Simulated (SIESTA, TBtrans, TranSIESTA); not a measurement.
# Green-function transport: Ca(111) with the stacking steps -, part 2 of 4

A study of how the conductance of Ca(111) with the stacking steps - changes with the level of theory. The current runs along the third cell vector; the first and last atoms are layers of the leads.

SIESTA 5.4.2, TranSIESTA 5.4.2 and TBtrans 5.4.2; PBE, numerical atomic orbitals (DZP), PseudoDojo norm-conserving files converted to PSML; other levels are named step by step (the session's first sound run).

So far. Step 2 (One principal layer of the lead): SIESTA lists orbital radii in bohr. The longest on the lead's atoms, 8.41 bohr, is 4.45 Å, so two such orbitals overlap up to 8.90 Å; the nearest atoms of layers two apart are 12.95 Å apart. The projectors of the pseudopotentials let the Hamiltonian reach a little farther than the overlap. Step 3 (The junction at zero bias, case PBE, DZP): The open region is not held to a fixed charge; it ends 5.9e-4 electron over neutrality, which is small.

## 4. Transmission at zero bias, case PBE, DZP

This step: PBE, numerical atomic orbitals (DZP), PseudoDojo norm-conserving files converted to PSML; open system by non-equilibrium Green functions (TBtrans 5.4.2).

With the Hamiltonian fixed, the transmission follows on an energy grid along the real axis; no further self-consistency is needed.

Input file TBT.fdf:

```
TS.Voltage 0 eV
%block TBT.k
  14 0 0 0.0
  0 14 0 0.0
  0 0 1 0.0
%endblock TBT.k
%block TBT.Contour.line
  from -1.02 eV to 1.02 eV
  delta 0.04 eV
  method mid-rule
%endblock TBT.Contour.line
TBT.T.Bulk true
TBT.DOS.Gf true
TBT.T.Eig 0
TBT.Elecs.Eta 0.0001 eV
%include DEV.fdf
```

Started as:

```sh
> OMP_NUM_THREADS=1 mpirun -n 4 tbtrans TBT.fdf > dzp.tbt0.out
```

Output:

```text
[set-up: chosen lines alone; mixer, timer, moment and ruler lines and repeats of a warning are left out throughout]
                           *  WELCOME TO TBtrans  *
reinit: Reading from file TBT.fdf
reinit: System Label: DEV
tbt: Number of transport k-points = 100
tbt: Electronic temperature (reference)             =  300.0000 K
tbt: No applied bias
tbt:           >> Electrodes <<
tbt: >> Left
tbt:   Chemical shift                               =    0.000000 eV
tbt:   Electronic temperature                       =  300.000000 K
tbt:   Electrode self-energy imaginary Eta          =  0.1000E-03 eV
tbt: >> Right
tbt:   Chemical shift                               =    0.000000 eV
tbt:   Electronic temperature                       =  300.000000 K
tbt:   Electrode self-energy imaginary Eta          =  0.1000E-03 eV
ts:              >> TBtrans contour <<
 Left principal cell is perfect!
 Right principal cell is perfect!
Region (8): [A]-device
  [ 4 -- 11 ]
  [ 1 -- 3 ]
  [ 4 -- 5 ]
  [ 12 -- 14 ]
  [ 10 -- 11 ]
Region (5): [TRI] device region
tbt: [memory] sum of electrode and sparse: 947.742 kB
tbt: Estimated file size of DEV.TBT.nc: 2.516 MB
[...]
Currents (ensure entire Fermi function window):
Left -> Right, V [V] / I [A]:  0.00000     V /  0.00000     A
Left -> Right, V [V] / P [W]:  0.00000     V /  0.00000     W
```

Wall time 5.4 s (4 MPI ranks of Arm Neoverse V2, shared host); peak memory 0.17 GiB.

Numbers from this step:

- transmission at the Fermi level: 1.146
- open channels of the lead: 1.198
- conductance: 1.152 G₀
- conductance per area: 6.76e14 S/m²

One spin. Table of transmission by energy, zero at the Fermi level:

```
energy (eV)  transmission
     -1.000         0.994
     -0.840          1.07
     -0.680          1.07
     -0.600          1.12
     -0.520          1.07
     -0.400          1.09
     -0.360          1.11
     -0.240          1.07
     -0.080          1.10
      0.000          1.15
      0.040          1.21
      0.080          1.14
      0.240          1.04
      0.400         0.923
      0.520         0.865
      0.680          1.06
      0.840          1.17
      0.920          1.24
      1.000          1.23
```

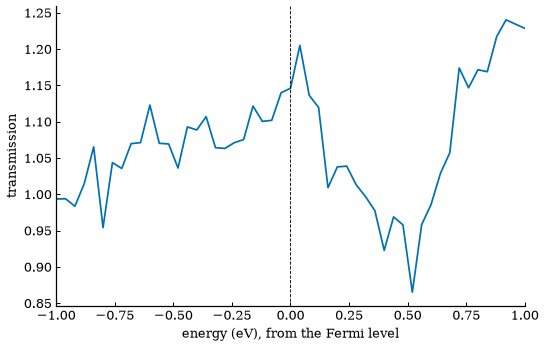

Transmission against energy.

At the mean Fermi level; k in fractions of b1, b2. Transmission by k, the first 40 of 100 rows:

```
      k1         k2    weight        t
 -0.4286   2.29e-17    0.0102    1.873
 -0.3571   9.60e-18    0.0102   0.9997
 -0.2857   1.05e-17    0.0102  1.23e-7
 -0.2143   1.15e-17    0.0102   0.9999
 -0.1429   5.26e-18    0.0102   0.9999
-0.07143   2.63e-18    0.0102   0.9999
       0          0  0.005102   0.9999
     0.5  -1.49e-17  0.005102    1.798
 -0.4286    0.07143    0.0102    1.858
 -0.3571    0.07143    0.0102   0.9858
 -0.2857    0.07143    0.0102   0.9999
 -0.2143    0.07143    0.0102  6.03e-6
 -0.1429    0.07143    0.0102   0.9999
-0.07143    0.07143    0.0102   0.9999
       0    0.07143    0.0102   0.9999
 0.07143    0.07143    0.0102   0.9999
  0.1429    0.07143    0.0102   0.9999
  0.2143    0.07143    0.0102   0.9999
  0.2857    0.07143    0.0102  6.02e-6
  0.3571    0.07143    0.0102   0.9999
  0.4286    0.07143    0.0102   0.9858
     0.5    0.07143    0.0102    1.858
 -0.4286     0.1429    0.0102    1.888
 -0.3571     0.1429    0.0102    1.846
 -0.2857     0.1429    0.0102   0.9979
 -0.2143     0.1429    0.0102   0.9998
 -0.1429     0.1429    0.0102   0.9984
-0.07143     0.1429    0.0102   0.9999
       0     0.1429    0.0102   0.9999
 0.07143     0.1429    0.0102   0.9999
  0.1429     0.1429    0.0102   0.9999
  0.2143     0.1429    0.0102   0.9999
  0.2857     0.1429    0.0102   0.9984
  0.3571     0.1429    0.0102   0.9998
  0.4286     0.1429    0.0102   0.9979
     0.5     0.1429    0.0102    1.846
 -0.4286     0.2143    0.0102    1.869
 -0.3571     0.2143    0.0102    1.869
 -0.2857     0.2143    0.0102   0.9944
 -0.2143     0.2143    0.0102   0.9974
```

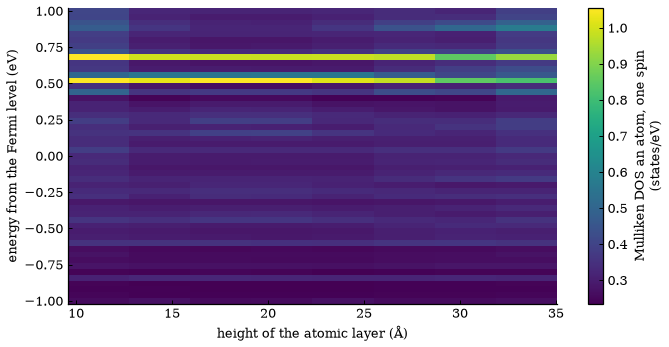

Mulliken DOS an atom, one spin over height of the atomic layer and energy from the Fermi level.

One spin. Open channels of the lead against energy, zero at the Fermi level:

```
energy (eV)  open channels of the lead
     -1.000                      0.994
     -0.800                      0.955
     -0.600                       1.14
     -0.400                       1.11
     -0.200                       1.11
      0.000                       1.20
      0.200                       1.15
      0.400                       1.03
      0.600                       1.11
      0.800                       1.29
      1.000                       1.29
```

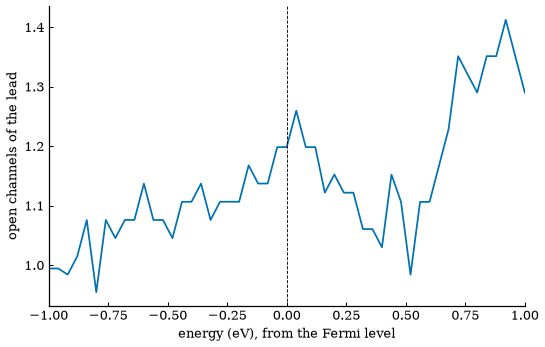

Open channels of the lead, plotted against energy.

The density of states, device has structure finer than the step of the table below, so its rows give means over 0.1 eV, whole bins alone (the curve runs from -1 to 1 eV). Peaks (eV: height): 0.24: 2.86, 0.44: 3.29, 0.52: 8.01, 0.68: 7.83, 0.88: 3.35.

One spin; device region. The density of states, device by energy, zero at the Fermi level; means over each step:

```
energy (eV)  density of states, device (states/eV)
       -0.9                                   2.01
       -0.8                                   2.16
       -0.7                                   2.10
       -0.6                                   2.46
       -0.5                                   2.47
       -0.4                                   2.55
       -0.3                                   2.49
       -0.2                                   2.57
       -0.1                                   2.47
        0.0                                   2.54
        0.1                                   2.58
        0.2                                   2.74
        0.3                                   2.54
        0.4                                   2.46
        0.5                                   4.74
        0.6                                   3.51
        0.7                                   4.57
        0.8                                   2.64
        0.9                                   3.04
```

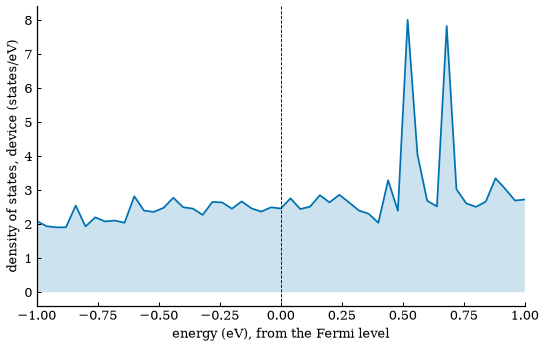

Density of states, device, plotted against energy.

The conductance is 1.15 G0. By hand: With G0 = 2e²/h = 77.48 µS, G = 1.15 × 77.48 µS = 89.2 µS, a resistance of 11.2 kΩ a cell. Per area that is a resistance of 0.00148 Ω µm², or 0.0665 fΩ m² once the contact resistance of the lead's 1.206 channels (thermal mean) is taken off.

## 5. The junction at zero bias

This step: PBE, numerical atomic orbitals (DZ), PseudoDojo norm-conserving files converted to PSML; open system by non-equilibrium Green functions (TranSIESTA 5.4.2).

Changed here: basis DZ. A smaller basis is cheaper as a rule and a larger one more complete; the conductance shows what that is worth. The electrode was run again at this level first.

Input file DEV.fdf:

```
SystemLabel DEV
NumberOfAtoms 14
NumberOfSpecies 1
%block ChemicalSpeciesLabel
  1 20 Ca
%endblock ChemicalSpeciesLabel
LatticeConstant 1.0 Ang
%block LatticeVectors
  3.903229 0.000000 0.000000
  1.951615 3.380296 0.000000
  0.000000 0.000000 44.617629
%endblock LatticeVectors
AtomicCoordinatesFormat Ang
%block AtomicCoordinatesAndAtomicSpecies
  0.000000 0.000000 1.593487 1
  1.951615 1.126765 4.780460 1
  3.903229 2.253531 7.967434 1
  0.000000 0.000000 11.154407 1
  1.951615 1.126765 14.341381 1
  3.903229 2.253531 17.528354 1
  1.951615 1.126765 20.715328 1
  3.903229 2.253531 23.902301 1
  0.000000 0.000000 27.089275 1
  1.951615 1.126765 30.276248 1
  3.903229 2.253531 33.463222 1
  0.000000 0.000000 36.650195 1
  1.951615 1.126765 39.837169 1
  3.903229 2.253531 43.024142 1
%endblock AtomicCoordinatesAndAtomicSpecies
XC.Functional GGA
XC.Authors PBE
PAO.BasisSize DZ
PAO.EnergyShift 0.01 Ry
PAO.SplitNorm 0.15
Mesh.Cutoff 300 Ry
ElectronicTemperature 300 K
Spin non-polarized
MaxSCFIterations 200
SCF.MustConverge true
SCF.DM.Tolerance 0.002
SCF.H.Tolerance 0.03 eV
TS.SCF.DM.Tolerance 0.0001
TS.SCF.H.Tolerance 2.205e-04 Ry
SCF.Mixer.Method Pulay
SCF.Mixer.Weight 0.05
SCF.Mixer.History 10
WriteMullikenPop 1
%block kgrid.MonkhorstPack
  8 0 0 0.0
  0 8 0 0.0
  0 0 2 0.0
%endblock kgrid.MonkhorstPack
%block TS.Elecs
  Left
  Right
%endblock TS.Elecs
%block TS.Elec.Left
  HS ELEC.TSHS
  DM-init bulk
  chemical-potential Left
  semi-inf-direction -A3
  electrode-position 1
  bulk true
  Eta 0.0001 eV
  Out-of-core true
  tbt.Out-of-core false
%endblock TS.Elec.Left
%block TS.Elec.Right
  HS ELEC.TSHS
  DM-init bulk
  chemical-potential Right
  semi-inf-direction +A3
  electrode-position end -1
  bulk true
  Eta 0.0001 eV
  Out-of-core true
  tbt.Out-of-core false
%endblock TS.Elec.Right
%block TS.ChemPots
  Left
  Right
%endblock TS.ChemPots
%block TS.ChemPot.Left
  mu V/2
  contour.eq
    begin
      C-Left
      T-Left
    end
%endblock TS.ChemPot.Left
%block TS.Contour.C-Left
  part circle
  from -70.0 eV + V/2 to -10 kT + V/2
  points 40
  method g-legendre
%endblock TS.Contour.C-Left
%block TS.Contour.T-Left
  part tail
  from prev to inf
  points 10
  method g-fermi
%endblock TS.Contour.T-Left
%block TS.ChemPot.Right
  mu -V/2
  contour.eq
    begin
      C-Right
      T-Right
    end
%endblock TS.ChemPot.Right
%block TS.Contour.C-Right
  part circle
  from -70.0 eV - V/2 to -10 kT - V/2
  points 40
  method g-legendre
%endblock TS.Contour.C-Right
%block TS.Contour.T-Right
  part tail
  from prev to inf
  points 10
  method g-fermi
%endblock TS.Contour.T-Right
TS.Elecs.Neglect.Principal true
TS.Contours.Eq.Pole 2.5 eV
%block TS.Contours.nEq
  neq
%endblock TS.Contours.nEq
%block TS.Contour.nEq.neq
  part line
  from -|V|/2 - 5 kT to |V|/2 + 5 kT
  delta 0.02 eV
  method mid-rule
%endblock TS.Contour.nEq.neq
Diag.ParallelOverK true
SaveElectrostaticPotential true
DM.UseSaveDM true
SolutionMethod transiesta
TS.Voltage 0 eV
TS.SCF.dQ.Converge false
TS.Contours.nEq.Eta 0.005 eV
```

Started as:

```sh
> OMP_NUM_THREADS=1 mpirun -n 4 siesta DEV.fdf > dz.scf0.out
```

Output:

```text
[...]
initatomlists: Number of atoms, orbitals, and projectors:     14    84   252
siesta: k-grid: Number of k-points = 77
ts: Voltage                                         =    0.0000 Volts
Attempting to read DM, EDM from TSDE file... Failed...
Attempting to read DM from file... Failed...
InitMesh: MESH = 36 x 36 x 480 = 622080
[...]
iscf     Eharris(eV)        E_KS(eV)     FreeEng(eV)     dDmax    Ef(eV) dHmax(eV)
[...]
ts-scf:    6   -17432.218886   -17432.222400   -17432.222400  0.001810  2.508792  0.010612
ts-q:    81.144    31.147    -1.140    31.147    -1.141  0.994E-02
ts-scf:    7   -17432.214561   -17432.218509   -17432.218509  0.002134  2.508792  0.001237
ts-q:    81.144    31.147    -1.140    31.147    -1.141  0.988E-02
ts-scf:    8   -17432.217536   -17432.218026   -17432.218026  0.000279  2.508792  0.000067
ts-q:    81.144    31.147    -1.140    31.147    -1.141  0.988E-02
ts-scf:    9   -17432.218024   -17432.218025   -17432.218025  0.000002  2.508792  0.000061
[...]
SCF Convergence by DM+H criterion
max |DM_out - DM_in|         :     0.0000020637
max |H_out - H_in|      (eV) :     0.0000611043
     Q(TS) - Q(dev)          :     0.0098827620
SCF cycle converged after 9 iterations
Total charge                  [Q]  :    140.00988
Excess charge                [dQ]  :  9.88276E-03
siesta:         Total =  -14711.343075
siesta:         Fermi =       2.508792
Job completed
```

The job ended after 6.5 s (4 MPI ranks; peak memory 0.74 GiB).

The run finished with changed settings (basis = "DZ"); it serves as a test.

At this level the lead has no channel at the Fermi level, though it is a metal at the first level: this basis is too small to describe it, and what T shows is the broadening's floor.

The two runs compared:

```
                            quantity  this run  sound run  difference
                            orbitals        84        126         -42
excess charge of the open region (e)   0.00988   5.910e-4     0.00929
```

## 6. Transmission at zero bias

This step: PBE, numerical atomic orbitals (DZ), PseudoDojo norm-conserving files converted to PSML; open system by non-equilibrium Green functions (TBtrans 5.4.2).

TBT.fdf is that of step 4.

Started as:

```sh
> OMP_NUM_THREADS=1 mpirun -n 4 tbtrans TBT.fdf > dz.tbt0.out
```

Output:

```text
[set-up: chosen lines alone; mixer, timer, moment and ruler lines and repeats of a warning are left out throughout]
                           *  WELCOME TO TBtrans  *
reinit: Reading from file TBT.fdf
reinit: System Label: DEV
tbt: Number of transport k-points = 100
tbt: Electronic temperature (reference)             =  300.0000 K
tbt: No applied bias
tbt:           >> Electrodes <<
tbt: >> Left
tbt:   Chemical shift                               =    0.000000 eV
tbt:   Electronic temperature                       =  300.000000 K
tbt:   Electrode self-energy imaginary Eta          =  0.1000E-03 eV
tbt: >> Right
tbt:   Chemical shift                               =    0.000000 eV
tbt:   Electronic temperature                       =  300.000000 K
tbt:   Electrode self-energy imaginary Eta          =  0.1000E-03 eV
ts:              >> TBtrans contour <<
 Left principal cell is perfect!
 Right principal cell is perfect!
Region (8): [A]-device
  [ 4 -- 11 ]
  [ 1 -- 3 ]
  [ 4 -- 5 ]
  [ 12 -- 14 ]
  [ 10 -- 11 ]
Region (5): [TRI] device region
tbt: [memory] sum of electrode and sparse: 211.219 kB
tbt: Estimated file size of DEV.TBT.nc: 1.699 MB
[...]
Currents (ensure entire Fermi function window):
Left -> Right, V [V] / I [A]:  0.00000     V /  0.00000     A
Left -> Right, V [V] / P [W]:  0.00000     V /  0.00000     W
```

Wall time 1.6 s (4 MPI ranks); peak memory 0.17 GiB.

The run finished with changed settings (basis = "DZ"); it serves as a test.

At this level the lead has no channel at the Fermi level, though it is a metal at the first level: this basis is too small to describe it, and what T shows is the broadening's floor.

## 7. The junction at zero bias, case basis TZP, energy shift 0.002 Ry

This step: PBE, numerical atomic orbitals (TZP), PseudoDojo norm-conserving files converted to PSML; open system by non-equilibrium Green functions (TranSIESTA 5.4.2).

Changed here: basis TZP, energy shift 0.002 Ry. A smaller basis is cheaper as a rule and a larger one more complete; the conductance shows what that is worth. The electrode was run again at this level first.

Changes to DEV.fdf since step 5:

```diff
@@ -31,4 +31,4 @@
 XC.Authors PBE
-PAO.BasisSize DZ
-PAO.EnergyShift 0.01 Ry
+PAO.BasisSize TZP
+PAO.EnergyShift 0.002 Ry
 PAO.SplitNorm 0.15
```

Started as:

```sh
> OMP_NUM_THREADS=1 mpirun -n 4 siesta DEV.fdf > long.scf0.out
```

Output:

```text
[...]
initatomlists: Number of atoms, orbitals, and projectors:     14   140   252
siesta: k-grid: Number of k-points = 77
ts: Voltage                                         =    0.0000 Volts
Attempting to read DM, EDM from TSDE file... Failed...
Attempting to read DM from file... Failed...
InitMesh: MESH = 36 x 36 x 480 = 622080
[...]
iscf     Eharris(eV)        E_KS(eV)     FreeEng(eV)     dDmax    Ef(eV) dHmax(eV)
[...]
ts-scf:   13   -17402.708397   -17402.701480   -17402.701480  0.000858 -4.147228  0.009304
[...]
ts-scf:   15   -17402.695474   -17402.697279   -17402.697279  0.000171 -4.147228  0.000685
ts-q:    79.744    29.746     0.256    29.746     0.255  0.727E-03
ts-scf:   16   -17402.697203   -17402.697240   -17402.697240  0.000010 -4.147228  0.000689
[...]
SCF Convergence by DM+H criterion
max |DM_out - DM_in|         :     0.0000098538
max |H_out - H_in|      (eV) :     0.0006885147
     Q(TS) - Q(dev)          :     0.0007268438
SCF cycle converged after 16 iterations
Total charge                  [Q]  :    140.00073
Excess charge                [dQ]  :  7.26844E-04
siesta:         Total =  -14735.734080
siesta:         Fermi =      -4.147228
Job completed
```

Elapsed: 41 s, on 4 MPI ranks; peak memory 1 GiB.

The open region is not held to a fixed charge; it ends 7.3e-4 electron over neutrality, which is small.

## 8. T(E) at 0 V, case basis TZP, energy shift 0.002 Ry

This step: PBE, numerical atomic orbitals (TZP), PseudoDojo norm-conserving files converted to PSML; open system by non-equilibrium Green functions (TBtrans 5.4.2).

TBT.fdf is that of step 6.

Started as:

```sh
> OMP_NUM_THREADS=1 mpirun -n 4 tbtrans TBT.fdf > long.tbt0.out
```

Output:

```text
[set-up: chosen lines alone; mixer, timer, moment and ruler lines and repeats of a warning are left out throughout]
                           *  WELCOME TO TBtrans  *
reinit: Reading from file TBT.fdf
reinit: System Label: DEV
tbt: Number of transport k-points = 100
tbt: Electronic temperature (reference)             =  300.0000 K
tbt: No applied bias
tbt:           >> Electrodes <<
tbt: >> Left
tbt:   Chemical shift                               =    0.000000 eV
tbt:   Electronic temperature                       =  300.000000 K
[...]
tbt:   Chemical shift                               =    0.000000 eV
tbt:   Electronic temperature                       =  300.000000 K
tbt:   Electrode self-energy imaginary Eta          =  0.1000E-03 eV
ts:              >> TBtrans contour <<
 Left principal cell is perfect!
 Right principal cell is perfect!
Region (8): [A]-device
  [ 4 -- 11 ]
  [ 1 -- 3 ]
  [ 4 -- 6 ]
  [ 12 -- 14 ]
  [ 9 -- 11 ]
Region (4): [TRI] device region
tbt: [memory] sum of electrode and sparse: 2.053 MB
tbt: Estimated file size of DEV.TBT.nc: 2.789 MB
[...]
Currents (ensure entire Fermi function window):
Left -> Right, V [V] / I [A]:  0.00000     V /  0.00000     A
Left -> Right, V [V] / P [W]:  0.00000     V /  0.00000     W
```

The job ended after 6.9 s (4 MPI ranks; peak memory 0.18 GiB).

One spin. Table of transmission by energy, zero at the Fermi level:

```
energy (eV)  transmission
     -1.000         0.961
     -0.840          1.05
     -0.680          1.08
     -0.520          1.07
     -0.400          1.12
     -0.280          1.12
     -0.240          1.08
     -0.120          1.14
     -0.080          1.11
      0.000          1.16
      0.080          1.22
      0.200          1.16
      0.240          1.06
      0.400          1.05
      0.520          1.08
      0.680          1.12
      0.760          1.29
      0.840          1.22
      1.000          1.26
```

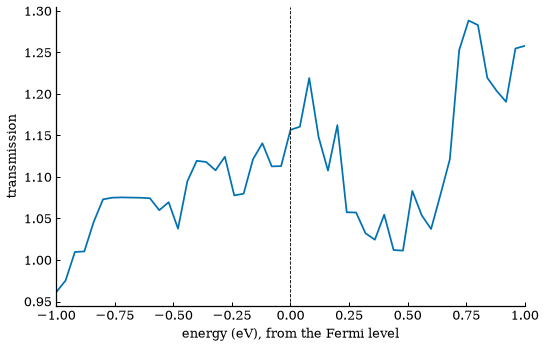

Transmission, plotted against energy.

The conductance is 1.15 G0, within 0.5 % of that of the case PBE, DZP. Per area that is a resistance of 0.00148 Ω µm², or 0.0445 fΩ m² once the contact resistance of the lead's 1.184 channels (thermal mean) is taken off.

## 9. The junction at zero bias, case basis TZP

This step: PBE, numerical atomic orbitals (TZP), PseudoDojo norm-conserving files converted to PSML; open system by non-equilibrium Green functions (TranSIESTA 5.4.2).

Changed here: basis TZP. A smaller basis is cheaper as a rule and a larger one more complete; the conductance shows what that is worth. The electrode was run again at this level first.

Changes to DEV.fdf since step 7:

```diff
@@ -32,3 +32,3 @@
 PAO.BasisSize TZP
-PAO.EnergyShift 0.002 Ry
+PAO.EnergyShift 0.01 Ry
 PAO.SplitNorm 0.15
```

Started as:

```sh
> OMP_NUM_THREADS=1 mpirun -n 4 siesta DEV.fdf > tzp.scf0.out
```

Output:

```text
[...]
initatomlists: Number of atoms, orbitals, and projectors:     14   140   252
siesta: k-grid: Number of k-points = 77
ts: Voltage                                         =    0.0000 Volts
Attempting to read DM, EDM from TSDE file... Failed...
Attempting to read DM from file... Failed...
InitMesh: MESH = 36 x 36 x 480 = 622080
[...]
iscf     Eharris(eV)        E_KS(eV)     FreeEng(eV)     dDmax    Ef(eV) dHmax(eV)
[...]
ts-scf:   10   -17387.657359   -17387.655651   -17387.655651  0.000043 -3.493846  0.005148
[...]
ts-scf:   12   -17387.661359   -17387.654905   -17387.654905  0.000131 -3.493846  0.000635
ts-q:    79.735    29.736     0.265    29.736     0.265  0.864E-03
ts-scf:   13   -17387.654963   -17387.654935   -17387.654935  0.000004 -3.493846  0.000307
[...]
SCF Convergence by DM+H criterion
max |DM_out - DM_in|         :     0.0000036481
max |H_out - H_in|      (eV) :     0.0003069386
     Q(TS) - Q(dev)          :     0.0008637845
SCF cycle converged after 13 iterations
Total charge                  [Q]  :    140.00086
Excess charge                [dQ]  :  8.63784E-04
siesta:         Total =  -14729.621261
siesta:         Fermi =      -3.493846
Job completed
```

The job ended after 21 s (4 MPI ranks; peak memory 0.85 GiB).

The open region is not held to a fixed charge; it ends 8.6e-4 electron over neutrality, which is small.

(Part 2 of 4 ends here.)

[Logs are printed without paths, hosts, clocks, repeated set-up lines and the standing remarks that a program may print on its own settings, such as how far it seeks lower states.]

[Hosts, paths, dates, database ids (printed as entryN), source tags and the programs' standing remarks are cut or masked in the printed files.]

[The hand estimate by Mott's formula is printed only where it lies within 25 % of the full integral.]
